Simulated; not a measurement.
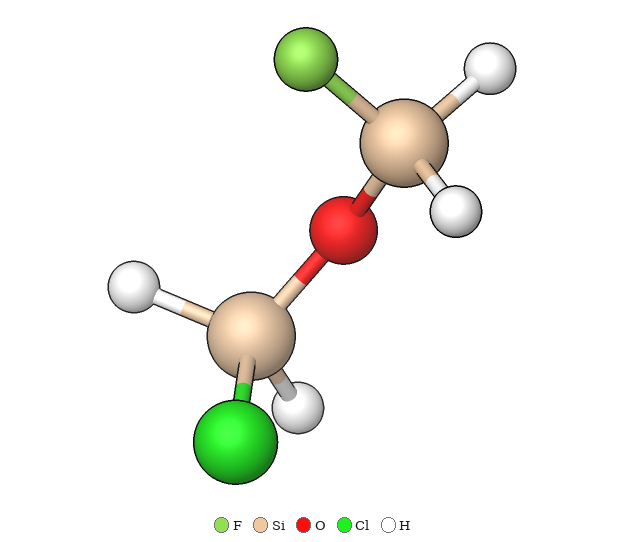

The structure as it stands in the input.

Input file:

```yaml
crystal:
  periodic: [false, false, false]
  atoms:
    - {symbol: F, position_ang: [-1.949893, -0.092932, -1.427657]}
    - {symbol: Si, position_ang: [-0.674619, -0.965297, -1.042059]}
    - {symbol: O, position_ang: [-0.059854, -0.419236, 0.358930]}
    - {symbol: Si, position_ang: [0.646356, 0.792703, 1.180760]}
    - {symbol: Cl, position_ang: [1.763743, 1.943881, -0.094663]}
    - {symbol: H, position_ang: [0.312972, -0.818905, -2.130468]}
    - {symbol: H, position_ang: [-1.120909, -2.356005, -0.833046]}
    - {symbol: H, position_ang: [-0.384674, 1.660200, 1.784714]}
    - {symbol: H, position_ang: [1.555480, 0.209391, 2.186390]}
basis:
  gaussian: {orbitals: def2-SVP}
magnetization: {spin_polarized: true, initial_magnetization: 0}
hamiltonian: {xc: {name: BLYP}, dispersion: d3bj}
md: {timestep: 2 fs, n_steps: 50, ensemble: nvt_nose_hoover, temperature: 1000, initial_velocities: maxwell_boltzmann, seed: 26}
```

Command:

```sh
dft run in.yaml --threads 4 --pin off --events-out ev --progress --plain --max-ram 10444MiB
```

What the program printed (its end):

```
mean field -33097.66650253 eV, -1216.3168095638 hartree, gradient 1.1e-5 eV, S^2 0.000000; 1 other end points of the search recorded, 0 dependent functions left out
the calculation of the forces begins
reference -33097.66686322 eV, -1216.3168228188 hartree; 33, 33 occupied and 69, 69 virtual orbitals, 1110 factors
md step    50: t =   100.00 fs  T =   789.4 K  F+E_penalty+E_count = -33098.12816889 eV  E_kin = 0.714260 eV  conserved = -33097.61101865 eV  (31 SCF iters, 5 dispersion substeps)
Total energy: -33098.12852957 eV, -1216.3337887444 hartree
Atom 0 at    -2.127873    -0.135814    -1.080348 Å, force     0.814331    -1.494129     0.133918 eV/Å
Atom 1 at    -0.916313    -1.306813    -0.884126 Å, force    -0.737938     0.702085    -0.056919 eV/Å
Atom 2 at     0.381284    -0.383752    -0.359527 Å, force     0.052194    -1.086330    -0.740762 eV/Å
Atom 3 at     0.338890     0.925888     0.607484 Å, force     0.308368     2.875862     1.195782 eV/Å
Atom 4 at     2.176102     2.134795     0.389427 Å, force    -1.383872    -0.966235     0.011603 eV/Å
Atom 5 at    -0.594981    -1.985351    -2.164590 Å, force    -0.031084     0.188064    -0.166125 eV/Å
Atom 6 at    -1.218785    -2.360503     0.156592 Å, force    -0.242521     0.432643    -0.133869 eV/Å
Atom 7 at    -0.927821     1.798429     0.357317 Å, force     0.974562    -0.427555    -0.145664 eV/Å
Atom 8 at     0.255879     0.577467     2.063244 Å, force     0.245959    -0.224403    -0.097963 eV/Å
Dipole moment:    -0.240081    -0.474411    -0.012467 e Å
```

The run converged.

Time and hardware: the calculation behind this (9 atoms in its input) needed 2.2 min of wall time on 4 threads of Arm Neoverse N1. The host was shared, and the program was a development build.
